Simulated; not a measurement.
**U-wB97M-V/6-31G(d) (spherical functions) run of CH3Cl2Si (SMILES [CH2][SiH](Cl)Cl)**

What is the vertical ionisation energy of CH3Cl2Si at U-wB97M-V/6-31G* (spherical functions)? 

The calculation is run with an electronic-structure code.

58 further runs of the same task are left out: 2 that didn't finish, 56 set aside as unsound or not needed. Runs told in other sessions of the task aren't counted.

### 1 Starting point

CH3Cl2Si has 7 atoms, charge 0, and is taken as a doublet. SMILES: `[CH2][SiH](Cl)Cl`. The coordinates come from a PBE0-D4/def2-TZVP relaxation. This is one conformer, not always the lowest.

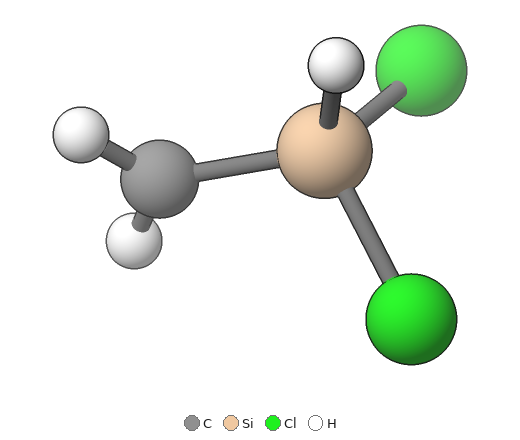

The structure, seen from a chosen angle (carbon grey, silicon light orange, chlorine green, hydrogen white).

### 2 The energy at U-wB97M-V/6-31G(d) (spherical functions)

Contents of in.yaml:

```yaml
crystal:
  periodic: [false, false, false]
  atoms:
    - {symbol: C, position_ang: [-0.692700, 0.892600, 0.197500]}
    - {symbol: Si, position_ang: [0.466300, -0.499500, -0.003900]}
    - {symbol: Cl, position_ang: [1.593800, -0.235400, -1.694300]}
    - {symbol: Cl, position_ang: [-0.574000, -2.252500, -0.209200]}
    - {symbol: H, position_ang: [-1.447700, 1.127200, -0.545500]}
    - {symbol: H, position_ang: [-0.668800, 1.540600, 1.067500]}
    - {symbol: H, position_ang: [1.384500, -0.641000, 1.142000]}
basis:
  gaussian: {orbitals: 6-31G_st_-spherical.json}
total_charge: 0
output: {orbitals: {seedname: orbitals}}
accuracy: high
magnetization: {spin_polarized: true, initial_magnetization: 1}
hamiltonian: {xc: {name: wB97M-V}}
```

The basis set 6-31G* is read from a file made from the Basis Set Exchange's data (not shown).

Launch:

```bash
$ dft run in.yaml --threads 1 --pin off --max-ram 3480MiB --events-out events.jsonl --progress --plain --runs-dir runs
```

Standard output:

```text
Warning: RAYON_NUM_THREADS=1 ignored (pool sized by the plan → 1); use --threads N
Functional definition: wB97M-V
  name "wB97M-V"
  parameter omega = 0.3/bohr
  parameter cx = 0.15
  parameter cx01 = 1.007
  parameter cx10 = 0.259
  parameter css00 = 0.443
  parameter css04 = -1.437
  parameter css10 = -4.535
  parameter css20 = -3.390
  parameter css43 = 4.278
  parameter cos00 = 1.000
  parameter cos10 = 1.358
  parameter cos20 = 2.924
  parameter cos21 = -8.812
  parameter cos60 = -1.390
  parameter cos61 = 9.142
  parameter b = 6.0
  parameter c = 0.01
  gx(w, u) = 1 - cx + cx01*u + cx10*w
  gss(w, u) = css00 + css04*u^4 + css10*w + css20*w^2 + css43*w^4*u^3
  gos(w, u) = cos00 + cos10*w + (cos20 + cos21*u)*w^2 + (cos60 + cos61*u)*w^6
  exchange = spin_sum(e_x_unif_sr(omega)*gx(b97_w, b97_u_x)) + cx*exact_x_sr(omega) + exact_x_lr(omega)
  correlation = spin_sum(e_c_pw_mod_same_spin*gss(b97_w, b97_u_same))
      + integral(e_c_pw_mod_opposite_spin*gos(b97_w_opposite, b97_u_opposite)) + vv10(b, c)
1599 factors; integrals over basis functions are off by at most 3.7e-9 eV
352 factors; integrals over basis functions are off by at most 2.1e-9 eV
mean field evaluation 1: about -34004.6453 eV, gradient 1.5e1 eV
mean field evaluation 2: about -34005.5118 eV, gradient 9.6e0 eV
mean field evaluation 4: about -34005.9972 eV, gradient 2.7e-1 eV
mean field evaluation 8: about -34006.1063 eV, gradient 1.4e-2 eV
mean field evaluation 16: about -34006.1063 eV, gradient 1.3e-5 eV
mean field -34006.10630766 eV, -1249.7013566398 hartree, gradient 8.6e-8 eV, S^2 0.753115; 0 other end points of the search recorded, 0 dependent functions left out
reference -34006.10631152 eV, -1249.7013567816 hartree; 29, 28 occupied and 45, 46 virtual orbitals, 1599 factors
Total energy: -34006.10631152 eV, -1249.7013567816 hartree
```

Run time: 93 s. Hardware: 1 thread of Arm Neoverse V2, shared host; peak memory 0.95 GiB.

### 3 The singlet cation

Contents of molecule.yaml:

```yaml
basis:
  gaussian:
    orbitals: 6-31G_st_-spherical.json
crystal:
  periodic: [false, false, false]
  atoms:
    - {symbol: C, position_ang: [-0.692700, 0.892600, 0.197500]}
    - {symbol: Si, position_ang: [0.466300, -0.499500, -0.003900]}
    - {symbol: Cl, position_ang: [1.593800, -0.235400, -1.694300]}
    - {symbol: Cl, position_ang: [-0.574000, -2.252500, -0.209200]}
    - {symbol: H, position_ang: [-1.447700, 1.127200, -0.545500]}
    - {symbol: H, position_ang: [-0.668800, 1.540600, 1.067500]}
    - {symbol: H, position_ang: [1.384500, -0.641000, 1.142000]}
total_charge: 1
hamiltonian:
  xc: {name: wB97M-V}
accuracy: high
output: {orbitals: {seedname: orbitals}}
```

The basis set 6-31G* is read from a file made from the Basis Set Exchange's data (not shown).

Launch:

```bash
$ dft run molecule.yaml --threads 1 --pin off --max-ram 3480MiB --events-out events.jsonl --progress --plain --runs-dir runs
```

Standard output:

```text
Warning: RAYON_NUM_THREADS=1 ignored (pool sized by the plan → 1); use --threads N
[... 19 set-up lines as earlier in the session ...]
  gx(w, u) = 1 - cx + cx01*u + cx10*w
  gss(w, u) = css00 + css04*u^4 + css10*w + css20*w^2 + css43*w^4*u^3
  gos(w, u) = cos00 + cos10*w + (cos20 + cos21*u)*w^2 + (cos60 + cos61*u)*w^6
[... 2 set-up lines as earlier in the session ...]
      + integral(e_c_pw_mod_opposite_spin*gos(b97_w_opposite, b97_u_opposite)) + vv10(b, c)
1598 factors; integrals over basis functions are off by at most 3.7e-9 eV
352 factors; integrals over basis functions are off by at most 2.1e-9 eV
mean field evaluation 1: about -33994.2208 eV, gradient 2.3e1 eV
mean field evaluation 2: about -33995.0472 eV, gradient 1.9e1 eV
mean field evaluation 4: about -33996.0822 eV, gradient 6.6e-1 eV
mean field evaluation 8: about -33996.1996 eV, gradient 6.1e-2 eV
mean field evaluation 16: about -33996.1997 eV, gradient 4.6e-4 eV
mean field -33996.19967770 eV, -1249.3372947038 hartree, gradient 6.7e-8 eV, S^2 0.000000; 0 other end points of the search recorded, 0 dependent functions left out
reference -33996.19968166 eV, -1249.3372948491 hartree; 28, 28 occupied and 46, 46 virtual orbitals, 1598 factors
Total energy: -33996.19968166 eV, -1249.3372948491 hartree
```

Run time: 78 s. Hardware: 1 thread of Arm Neoverse V2, shared host; peak memory 0.5 GiB.

### 4 Outcome

Level: U-wB97M-V/6-31G* (spherical functions).

| quantity | value |
| --- | --- |
| doublet CH3Cl2Si: total energy | -1249.70136 Eh |
| doublet CH3Cl2Si: HOMO energy (highest over α and β) | -9.67 eV |
| doublet CH3Cl2Si: LUMO energy (lowest over α and β) | -0.93 eV |
| doublet CH3Cl2Si: ⟨S²⟩ | 0.753 |
| singlet cation: total energy | -1249.33729 Eh |
| singlet cation: HOMO energy | -16.53 eV |
| singlet cation: LUMO energy | -9.93 eV |
| singlet cation: HOMO–LUMO gap | 6.61 eV |
| vertical ionisation energy (to the singlet cation) | 9.907 eV |

Removing an electron at fixed nuclei costs 9.91 eV (228 kcal/mol).
